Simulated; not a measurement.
# O on Ir(100): the work function

The potential energy of an electron, averaged over planes parallel to the surface, for a clean slab of Ir(100) and one with O on its upper face (PBEsol). Zero is each slab's Fermi level.

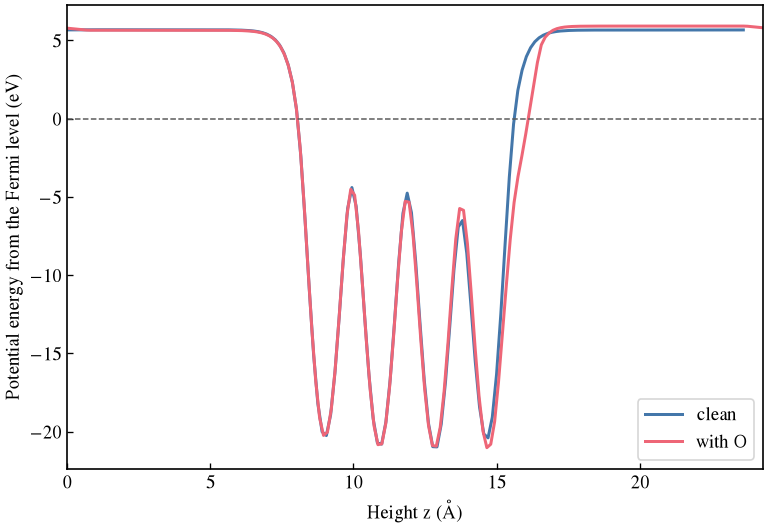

There is one O atom to 14.7 Å² of surface. O raises the work function of the covered face from 5.67 to 5.92 eV; the bare lower face of the same slab stays at 5.65 eV. A rise means that the layer carries a dipole with its negative end outwards, of 0.02 e Å for each adsorbate. The slopes at the cell's edges are the counter-step of the dipole correction.

Unless a measurement is named, the values are calculated.

What the underlying runs cost (PBEsol, cutoff 420 eV), all on 4 threads of Intel Xeon Platinum 8375C at 2.90GHz (Ice Lake), shared host:

| run | formula | atoms | k-mesh | wall time |
| --- | --- | --- | --- | --- |
| relaxation of atoms | Ir | 4 | 11×11×1 | 11 s |
| relaxation of atoms and DOS | Ir8O | 18 | 6×6×1 | 3.2 min |
